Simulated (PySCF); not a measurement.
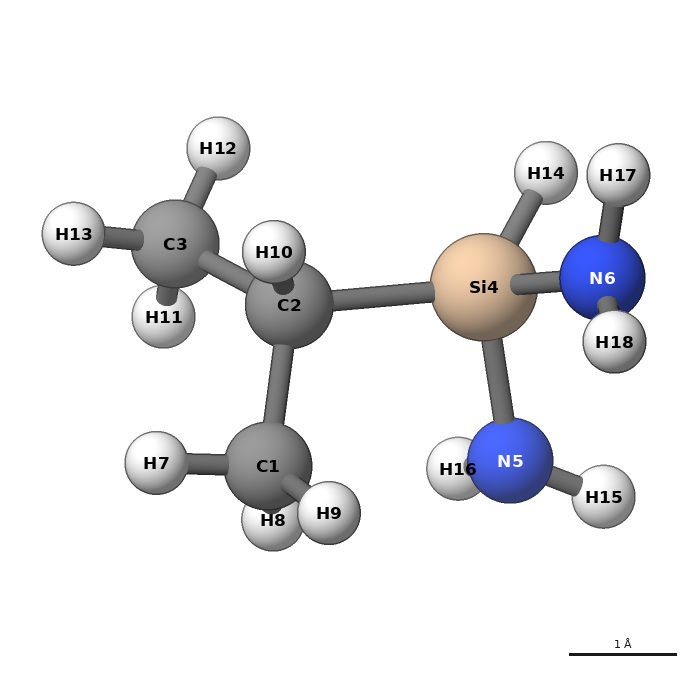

The atoms are numbered. Geometry: a frame of a GFN2-xTB molecular-dynamics simulation, not a minimum.

What is the geometry at C1?

Answer. C1 has 4 neighbours (C2 at 1.55, H7 at 1.08, H8 at 1.04, H9 at 1.11 Å); the arrangement is tetrahedral.

What is the geometry at C2?

Answer. C2 has 4 neighbours (C1 at 1.55, C3 at 1.52, Si4 at 1.89, H10 at 1.11 Å); the arrangement is tetrahedral.

What is the geometry at N5?

Answer. N5 has 3 neighbours (Si4 at 1.71, H15 at 1.02, H16 at 1.02 Å); the arrangement is trigonal pyramidal.

What is the geometry at C3?

Answer. C3 has 4 neighbours (C2 at 1.52, H11 at 1.10, H12 at 1.11, H13 at 1.12 Å); the arrangement is tetrahedral.

What is the dihedral angle C1–C2–Si4–N5?

Answer. 24° in size, that is syn (eclipsed).

Run time: the PBE0/pcSseg-1 NMR shielding run behind this (18 atoms in its input) needed 53 s of wall time on one thread (processor not recorded).
